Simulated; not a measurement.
## Geometry relaxation, with input and output: C$_{2}$H$_{6}$ClGa (part 2 of 3)

The same run, continued: C$_{2}$H$_{6}$ClGa; RKS PBE0-D4/def2-TZVP. The geometry is a transition state displaced along its imaginary mode. The reaction was set up to form C2–H4 and to break Ga1–C2 and C3–H4 (atoms counted from 1 in the order of the input); sticks are drawn by distance alone.

Geometry of the input (Å):
```
Ga -0.4223  0.5593  -0.9052
C  0.9356  0.5571  0.7472
C  -0.8172  -1.2622  -0.5367
H  -0.2724  -0.6485  0.4339
Cl -1.2869  2.4959  -1.2141
H  0.8626  0.0558  1.7311
H  1.9169  0.3232  0.3540
H  0.8050  1.6079  0.9510
H  0.0319  -1.8967  -0.7791
H  -1.7532  -1.7920  -0.7820
```

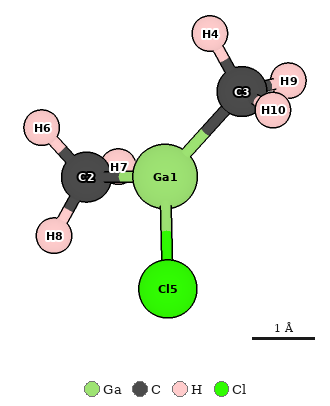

**Figure 1.** The geometry at step 13 of the log (ball-and-stick view, seen at a tilt; atoms are numbered from 1 in the order of the input).

### Trajectory as extended XYZ, continued
```
10
Properties=species:S:1:pos:R:3:forces:R:3 step=2 energy=-67060.34150
Ga   -0.3993    0.5608   -0.8457    0.7318   0.5621   0.9491
C     0.9669    0.6407    0.7251   -0.0356   0.8172  -0.2232
C    -0.8208   -1.2855   -0.5649    0.9595   0.5771   1.0268
H    -0.3878   -0.7998    0.4681   -2.1003  -2.5126  -1.2392
Cl   -1.2843    2.4766   -1.2429   -0.0851  -0.1136  -0.2829
H     0.7796    0.0384    1.6421   -0.1556   0.2403  -0.7045
H     1.9660    0.3859    0.3753    0.1894   0.1643   0.0414
H     0.9197    1.6914    1.0223    0.4123   0.0062   0.1242
H     0.0304   -1.9111   -0.8424   -0.0561  -0.0143  -0.2165
H    -1.7706   -1.7977   -0.7368    0.1396   0.2734   0.5247
10
Properties=species:S:1:pos:R:3:forces:R:3 step=3 energy=-67061.02508
Ga   -0.3649    0.5824   -0.7852    0.3691   0.4591   0.7004
C     0.9786    0.6876    0.7141    0.1940   0.0373  -0.3138
C    -0.8001   -1.2797   -0.5461   -0.4263  -0.4341  -1.4544
H    -0.5015   -0.9523    0.4257   -0.7391  -1.0914   1.5130
Cl   -1.2866    2.4682   -1.2630   -0.0305  -0.1885  -0.2746
H     0.7540    0.0531    1.5898   -0.1537   0.1588  -0.4784
H     1.9812    0.4142    0.3808    0.1074   0.1411   0.0129
H     0.9673    1.7069    1.0406    0.3476   0.7254   0.3420
H     0.0356   -1.9030   -0.8548    0.0229  -0.1156  -0.3038
H    -1.7638   -1.7777   -0.7018    0.3086   0.3079   0.2567
10
Properties=species:S:1:pos:R:3:forces:R:3 step=4 energy=-67061.48478
Ga   -0.3443    0.6030   -0.6964   -0.2172  -0.0788   0.1359
C     1.0062    0.7368    0.7065    0.3619   0.6247   0.2673
C    -0.8100   -1.2920   -0.5689    0.5771   0.5787   0.5516
H    -0.5922   -1.1031    0.5092   -0.6567  -1.0294  -0.3126
Cl   -1.2941    2.4435   -1.3056    0.0130  -0.2484  -0.1759
H     0.7448    0.0784    1.5436   -0.0709   0.1161  -0.1603
H     2.0004    0.4388    0.3789    0.1627   0.1006  -0.0630
H     1.0286    1.7640    1.0706    0.2831   0.0145   0.1033
H     0.0231   -1.9120   -0.9020   -0.0626  -0.0230  -0.1867
H    -1.7625   -1.7575   -0.7358   -0.3904  -0.0551  -0.1598
10
Properties=species:S:1:pos:R:3:forces:R:3 step=5 energy=-67061.75028
Ga   -0.3509    0.5719   -0.5944   -0.1606  -0.0054  -0.0274
C     1.0465    0.7838    0.7433    0.3374   0.6266   0.2462
C    -0.8319   -1.3148   -0.5928    0.4341   0.4872   0.3981
H    -0.7114   -1.2392    0.5060   -0.4747  -0.8598  -0.1439
Cl   -1.3424    2.3614   -1.2814    0.0061  -0.1739  -0.1171
H     0.8101    0.2283    1.6585   -0.1204   0.0616  -0.1579
H     2.0070    0.4059    0.3919    0.1005   0.0584  -0.0650
H     1.1435    1.8439    0.9939    0.2097  -0.1225   0.0814
H     0.0108   -1.9172   -0.9331   -0.0570  -0.0363  -0.1254
H    -1.7813   -1.7242   -0.8916   -0.2750  -0.0358  -0.0889
10
Properties=species:S:1:pos:R:3:forces:R:3 step=6 energy=-67061.98152
Ga   -0.3148    0.5464   -0.5262   -0.3829   0.2186   0.0027
C     1.0810    0.8576    0.7838    0.3732   0.2581   0.1388
C    -0.8476   -1.3172   -0.5964    0.3858   0.0442   0.3566
H    -0.7233   -1.4384    0.4937   -0.3055  -0.5001  -0.1864
Cl   -1.3801    2.2503   -1.3247    0.0517  -0.1175  -0.0856
H     0.8098    0.3417    1.7123   -0.0278   0.0709  -0.0864
H     2.0122    0.4045    0.4334    0.0688   0.0719   0.0432
H     1.2478    1.9139    0.9966    0.0707  -0.0568   0.0070
H    -0.0583   -1.9174   -1.0533   -0.0810  -0.0505  -0.0844
H    -1.8269   -1.6416   -0.9191   -0.1530   0.0612  -0.1054
10
Properties=species:S:1:pos:R:3:forces:R:3 step=7 energy=-67062.12455
Ga   -0.3319    0.5230   -0.4330    0.0405   0.1210  -0.0826
C     1.1280    0.9063    0.8006    0.0960   0.1749   0.1239
C    -0.8599   -1.3421   -0.5921    0.0169   0.0068   0.2570
H    -0.8341   -1.6041    0.4767   -0.2032  -0.3017  -0.1958
Cl   -1.3984    2.1787   -1.3280    0.0172  -0.1029  -0.0140
H     0.8649    0.4288    1.7516    0.0617   0.0835  -0.0126
H     2.0544    0.4396    0.4559   -0.0022   0.0298  -0.0164
H     1.2988    1.9705    0.9665    0.0176  -0.0584   0.0051
H    -0.0873   -1.9406   -1.0788   -0.0225   0.0394  -0.0624
H    -1.8346   -1.5603   -1.0193   -0.0221   0.0076  -0.0021
10
Properties=species:S:1:pos:R:3:forces:R:3 step=8 energy=-67062.19370
Ga   -0.2898    0.4519   -0.3729   -0.0166   0.1482   0.0137
C     1.1665    0.9602    0.8189    0.0944   0.1127   0.1322
C    -0.8933   -1.3867   -0.6059   -0.1779  -0.0554   0.2008
H    -0.9648   -1.7493    0.4339   -0.1134  -0.1137  -0.3365
Cl   -1.3624    2.1171   -1.2452   -0.0577  -0.0533  -0.0860
H     0.9345    0.5480    1.8087    0.0931   0.0809  -0.0515
H     2.1033    0.5052    0.4874    0.0228   0.0308   0.0378
H     1.2953    2.0441    0.8997   -0.0290  -0.1941  -0.0283
H    -0.1341   -1.9899   -1.1084   -0.0198   0.0084  -0.0159
H    -1.8555   -1.5008   -1.1160    0.2041   0.0355   0.1338
10
Properties=species:S:1:pos:R:3:forces:R:3 step=9 energy=-67062.23910
Ga   -0.2766    0.4165   -0.2842    0.0243  -0.0412  -0.0619
C     1.2106    0.9854    0.8446   -0.0193   0.0740   0.0878
C    -0.9172   -1.3997   -0.6070   -0.0934  -0.0839   0.1477
H    -1.1010   -1.8770    0.3622    0.0141  -0.0015  -0.0660
Cl   -1.3870    2.0150   -1.2461    0.0175  -0.0319   0.0144
H     1.0356    0.6401    1.8676    0.0127   0.0155  -0.0001
H     2.1607    0.5586    0.5166   -0.0186  -0.0073  -0.0511
H     1.2840    2.0715    0.8477    0.0620   0.0347   0.0221
H    -0.1654   -2.0010   -1.1235    0.0052   0.0363  -0.0279
H    -1.8438   -1.4095   -1.1776   -0.0044   0.0054  -0.0650
10
Properties=species:S:1:pos:R:3:forces:R:3 step=10 energy=-67062.24577
Ga   -0.2739    0.3956   -0.2523   -0.0019   0.0006   0.0035
C     1.2181    1.0042    0.8575   -0.0007   0.0115   0.0030
C    -0.9312   -1.4130   -0.6058   -0.0103  -0.0064   0.0065
H    -1.1446   -1.9247    0.3361   -0.0007  -0.0035  -0.0062
Cl   -1.3883    1.9831   -1.2295    0.0066  -0.0101   0.0007
H     1.0658    0.6903    1.8933    0.0030  -0.0010  -0.0005
H     2.1565    0.5606    0.5159   -0.0045  -0.0043  -0.0035
H     1.3057    2.0896    0.8262    0.0028   0.0018  -0.0007
H    -0.1714   -1.9981   -1.1302    0.0057   0.0074  -0.0010
H    -1.8367   -1.3877   -1.2110    0.0000   0.0039  -0.0018
10
Properties=species:S:1:pos:R:3:forces:R:3 step=11 energy=-67062.24595
Ga   -0.2764    0.3937   -0.2450    0.0052  -0.0030  -0.0030
C     1.2182    1.0062    0.8596   -0.0066  -0.0025   0.0053
C    -0.9332   -1.4141   -0.6050   -0.0020   0.0071   0.0097
H    -1.1458   -1.9339    0.3324   -0.0006  -0.0038  -0.0031
Cl   -1.3851    1.9781   -1.2327   -0.0010   0.0001  -0.0008
H     1.0701    0.6962    1.8973    0.0026   0.0019  -0.0014
H     2.1537    0.5587    0.5153   -0.0004  -0.0007  -0.0019
H     1.3078    2.0913    0.8231    0.0009   0.0010  -0.0011
H    -0.1713   -1.9922   -1.1341    0.0015   0.0003  -0.0024
H    -1.8381   -1.3844   -1.2108    0.0004  -0.0003  -0.0012
10
Properties=species:S:1:pos:R:3:forces:R:3 step=12 energy=-67062.24598
Ga   -0.2762    0.3931   -0.2438   -0.0004   0.0009   0.0000
C     1.2175    1.0066    0.8610    0.0001   0.0003  -0.0001
C    -0.9337   -1.4140   -0.6042    0.0000  -0.0006  -0.0002
H    -1.1419   -1.9386    0.3314    0.0003  -0.0008   0.0010
Cl   -1.3826    1.9765   -1.2362    0.0007  -0.0005  -0.0001
H     1.0703    0.6988    1.8993   -0.0001   0.0000   0.0004
H     2.1526    0.5579    0.5167   -0.0001  -0.0002   0.0001
H     1.3081    2.0916    0.8221    0.0000   0.0002  -0.0002
H    -0.1736   -1.9890   -1.1394    0.0006   0.0002  -0.0008
H    -1.8408   -1.3831   -1.2067   -0.0011   0.0006  -0.0001
10
Properties=species:S:1:pos:R:3:forces:R:3 step=13 energy=-67062.24600
Ga   -0.2763    0.3926   -0.2426   -0.0004   0.0042  -0.0029
C     1.2166    1.0069    0.8625    0.0040   0.0016  -0.0015
C    -0.9341   -1.4140   -0.6036    0.0002  -0.0071  -0.0042
H    -1.1343   -1.9437    0.3308    0.0008   0.0006   0.0015
Cl   -1.3783    1.9753   -1.2412    0.0004  -0.0008   0.0008
H     1.0691    0.7015    1.9014   -0.0009  -0.0008   0.0022
H     2.1513    0.5566    0.5191   -0.0006  -0.0001   0.0013
H     1.3085    2.0917    0.8211   -0.0012  -0.0006   0.0002
H    -0.1770   -1.9851   -1.1475   -0.0021   0.0023   0.0015
H    -1.8455   -1.3821   -1.1998   -0.0004   0.0008   0.0012
10
Properties=species:S:1:pos:R:3:forces:R:3 step=14 energy=-67062.24603
Ga   -0.2752    0.3917   -0.2421   -0.0055   0.0086  -0.0028
C     1.2144    1.0076    0.8662    0.0104   0.0028  -0.0034
C    -0.9350   -1.4139   -0.6027    0.0013  -0.0252  -0.0086
H    -1.1124   -1.9551    0.3300    0.0037   0.0089  -0.0093
Cl   -1.3685    1.9721   -1.2542    0.0017  -0.0004   0.0017
H     1.0636    0.7081    1.9062   -0.0030  -0.0012   0.0012
H     2.1486    0.5528    0.5273   -0.0004   0.0009   0.0034
H     1.3098    2.0919    0.8190   -0.0022  -0.0019   0.0013
H    -0.1866   -1.9753   -1.1695   -0.0145   0.0078   0.0090
H    -1.8586   -1.3800   -1.1800    0.0086  -0.0003   0.0074
10
Properties=species:S:1:pos:R:3:forces:R:3 step=15 energy=-67062.24607
Ga   -0.2744    0.3913   -0.2430   -0.0038   0.0103  -0.0036
C     1.2127    1.0080    0.8682    0.0115   0.0026  -0.0024
C    -0.9352   -1.4142   -0.6022   -0.0004  -0.0376  -0.0095
H    -1.0952   -1.9625    0.3299    0.0055   0.0168  -0.0224
Cl   -1.3607    1.9717   -1.2628    0.0014  -0.0030   0.0020
H     1.0579    0.7122    1.9088   -0.0027  -0.0009   0.0009
H     2.1473    0.5502    0.5340   -0.0015   0.0013   0.0039
H     1.3104    2.0920    0.8178   -0.0026  -0.0034   0.0012
H    -0.1944   -1.9695   -1.1859   -0.0253   0.0161   0.0172
H    -1.8684   -1.3794   -1.1646    0.0179  -0.0022   0.0128
10
Properties=species:S:1:pos:R:3:forces:R:3 step=16 energy=-67062.24612
Ga   -0.2723    0.3916   -0.2454   -0.0059   0.0051  -0.0035
C     1.2120    1.0081    0.8700    0.0077   0.0029  -0.0027
C    -0.9351   -1.4140   -0.6025   -0.0002  -0.0444  -0.0061
H    -1.0791   -1.9665    0.3301    0.0065   0.0201  -0.0335
Cl   -1.3564    1.9699   -1.2707    0.0039  -0.0015   0.0027
H     1.0515    0.7150    1.9105   -0.0022  -0.0002  -0.0007
H     2.1475    0.5480    0.5414   -0.0035   0.0020   0.0027
H     1.3114    2.0918    0.8176   -0.0010  -0.0038   0.0012
H    -0.2024   -1.9652   -1.2005   -0.0323   0.0212   0.0233
H    -1.8773   -1.3789   -1.1503    0.0269  -0.0015   0.0167
10
Properties=species:S:1:pos:R:3:forces:R:3 step=17 energy=-67062.24618
Ga   -0.2706    0.3913   -0.2492    0.0013   0.0055   0.0033
C     1.2097    1.0084    0.8715    0.0062  -0.0013  -0.0004
C    -0.9345   -1.4150   -0.6023   -0.0077  -0.0454  -0.0097
H    -1.0556   -1.9741    0.3300    0.0070   0.0263  -0.0425
Cl   -1.3458    1.9728   -1.2789    0.0002  -0.0073  -0.0008
H     1.0412    0.7199    1.9121    0.0002   0.0006  -0.0018
H     2.1460    0.5444    0.5511   -0.0045   0.0024   0.0030
H     1.3120    2.0917    0.8157   -0.0010  -0.0043  -0.0001
H    -0.2137   -1.9600   -1.2208   -0.0373   0.0282   0.0291
H    -1.8889   -1.3797   -1.1291    0.0355  -0.0046   0.0198
10
Properties=species:S:1:pos:R:3:forces:R:3 step=18 energy=-67062.24627
Ga   -0.2694    0.3920   -0.2494    0.0046  -0.0050  -0.0111
C     1.2086    1.0084    0.8749   -0.0012   0.0024   0.0032
C    -0.9344   -1.4139   -0.6026   -0.0125  -0.0542   0.0009
H    -1.0303   -1.9813    0.3278    0.0051   0.0250  -0.0519
Cl   -1.3399    1.9671   -1.2934    0.0031   0.0008   0.0034
H     1.0328    0.7262    1.9162    0.0016   0.0024  -0.0039
H     2.1450    0.5389    0.5626   -0.0087   0.0019   0.0003
H     1.3154    2.0910    0.8142    0.0014  -0.0033   0.0015
H    -0.2264   -1.9501   -1.2436   -0.0409   0.0324   0.0340
H    -1.9016   -1.3786   -1.1065    0.0476  -0.0024   0.0237
10
Properties=species:S:1:pos:R:3:forces:R:3 step=19 energy=-67062.24633
Ga   -0.2633    0.3907   -0.2565   -0.0179   0.0002   0.0197
C     1.2064    1.0091    0.8776    0.0109  -0.0033  -0.0060
C    -0.9341   -1.4143   -0.6027   -0.0082  -0.0593  -0.0092
H    -1.0039   -1.9891    0.3255    0.0058   0.0318  -0.0562
Cl   -1.3316    1.9660   -1.3018    0.0049   0.0014  -0.0051
H     1.0207    0.7335    1.9190   -0.0018   0.0011  -0.0092
H     2.1435    0.5342    0.5758   -0.0055   0.0052   0.0051
H     1.3177    2.0909    0.8116    0.0006  -0.0035   0.0004
H    -0.2415   -1.9431   -1.2666   -0.0463   0.0278   0.0354
H    -1.9142   -1.3782   -1.0817    0.0576  -0.0014   0.0250
10
Properties=species:S:1:pos:R:3:forces:R:3 step=20 energy=-67062.24646
Ga   -0.2668    0.3900   -0.2526    0.0138   0.0050  -0.0074
C     1.2026    1.0101    0.8807    0.0051  -0.0080   0.0133
C    -0.9339   -1.4157   -0.6019   -0.0266  -0.0682   0.0011
H    -0.9730   -2.0041    0.3201    0.0018   0.0404  -0.0718
Cl   -1.3145    1.9671   -1.3161   -0.0057  -0.0045  -0.0024
H     1.0110    0.7445    1.9238    0.0053   0.0047  -0.0101
H     2.1380    0.5268    0.5868   -0.0099   0.0042   0.0041
H     1.3209    2.0907    0.8061   -0.0026  -0.0057  -0.0007
H    -0.2568   -1.9298   -1.2935   -0.0529   0.0398   0.0447
H    -1.9276   -1.3799   -1.0532    0.0717  -0.0077   0.0291
10
Properties=species:S:1:pos:R:3:forces:R:3 step=21 energy=-67062.24666
Ga   -0.2645    0.3906   -0.2536    0.0010  -0.0025  -0.0042
C     1.2028    1.0099    0.8827    0.0048  -0.0008   0.0061
C    -0.9337   -1.4145   -0.6021   -0.0177  -0.0648   0.0031
H    -0.9634   -2.0068    0.3173    0.0021   0.0351  -0.0611
Cl   -1.3160    1.9618   -1.3223    0.0023   0.0006   0.0011
H     1.0076    0.7483    1.9261    0.0012   0.0035  -0.0103
H     2.1380    0.5236    0.5933   -0.0094   0.0041   0.0026
H     1.3237    2.0900    0.8049    0.0002  -0.0042   0.0014
H    -0.2633   -1.9248   -1.3023   -0.0445   0.0323   0.0377
H    -1.9312   -1.3783   -1.0439    0.0599  -0.0033   0.0235
10
Properties=species:S:1:pos:R:3:forces:R:3 step=22 energy=-67062.24696
Ga   -0.2614    0.3897   -0.2556   -0.0100  -0.0034   0.0056
C     1.2015    1.0105    0.8855    0.0073   0.0029  -0.0018
C    -0.9333   -1.4146   -0.6020   -0.0020  -0.0432   0.0005
H    -0.9426   -2.0154    0.3111    0.0030   0.0230  -0.0325
Cl   -1.3110    1.9584   -1.3302    0.0061   0.0007   0.0008
H     0.9987    0.7581    1.9296   -0.0024   0.0013  -0.0074
H     2.1360    0.5175    0.6057   -0.0057   0.0036   0.0025
H     1.3280    2.0894    0.8002    0.0009  -0.0037   0.0017
H    -0.2775   -1.9161   -1.3209   -0.0242   0.0173   0.0202
H    -1.9386   -1.3776   -1.0232    0.0271   0.0015   0.0105
10
Properties=species:S:1:pos:R:3:forces:R:3 step=23 energy=-67062.24734
Ga   -0.2581    0.3876   -0.2563   -0.0082  -0.0007   0.0027
C     1.1978    1.0121    0.8915    0.0109   0.0043   0.0018
C    -0.9326   -1.4158   -0.6018    0.0092  -0.0477  -0.0131
H    -0.8939   -2.0357    0.2976   -0.0008   0.0252  -0.0373
Cl   -1.2942    1.9526   -1.3496    0.0059  -0.0008   0.0019
H     0.9795    0.7794    1.9372   -0.0008   0.0025  -0.0115
H     2.1304    0.5045    0.6315   -0.0106   0.0067   0.0043
H     1.3365    2.0882    0.7900    0.0003  -0.0101   0.0025
H    -0.3089   -1.8954   -1.3638   -0.0337   0.0223   0.0356
H    -1.9566   -1.3775   -0.9758    0.0278  -0.0018   0.0132
10
Properties=species:S:1:pos:R:3:forces:R:3 step=24 energy=-67062.24749
Ga   -0.2544    0.3846   -0.2575   -0.0005   0.0059  -0.0032
C     1.1933    1.0139    0.8980    0.0129  -0.0015   0.0129
C    -0.9316   -1.4179   -0.6021   -0.0022  -0.0750  -0.0356
H    -0.8361   -2.0584    0.2797   -0.0141   0.0473  -0.0780
Cl   -1.2729    1.9472   -1.3712    0.0031  -0.0049   0.0027
H     0.9563    0.8046    1.9450    0.0045   0.0057  -0.0218
H     2.1234    0.4897    0.6620   -0.0185   0.0119   0.0067
H     1.3460    2.0863    0.7778   -0.0004  -0.0156   0.0035
H    -0.3476   -1.8715   -1.4126   -0.0663   0.0403   0.0820
H    -1.9765   -1.3789   -0.9190    0.0815  -0.0141   0.0308
```

Cost: a run of the PBE0-D4/def2-TZVP calculation behind this (10 atoms in its input) took 2 min of wall time on 4 threads of Arm Neoverse V2. Command: `dft run in.yaml --threads 4 --pin off --events-out ev --progress --plain --max-ram 9574MiB`. The host was shared, and the program was a development build.
